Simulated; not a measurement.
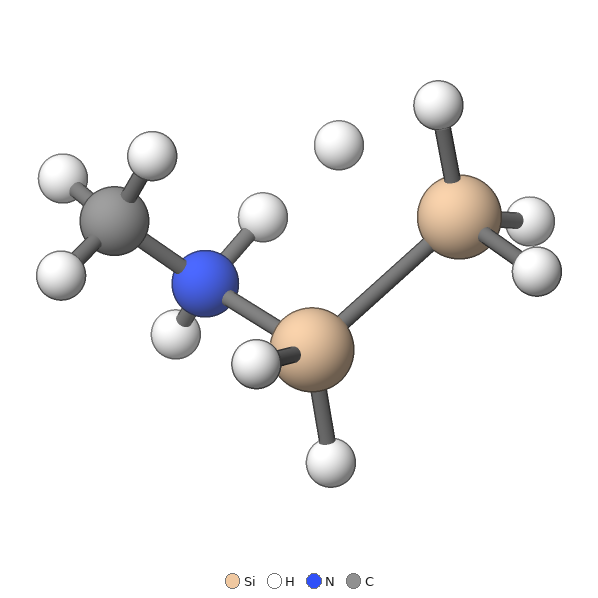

Simulated data, not a measurement (program: the program).

Rendered structure (ball-and-stick style). Every bond is drawn as one stick, whatever its order.

Geometry: start.

Identify the structure.

The species is CH11NSi2. Judged by distances it falls into 2 fragments: CH10NSi2, H. Coordination: 2 Si tetrahedral; 1 N tetrahedral; 1 C tetrahedral.

The PBE0-D4/def2-SVP run behind this (15 atoms in its input) took 63 s (wall time) on 8 threads of Arm Neoverse V1. The host was shared, and the program was a development build.
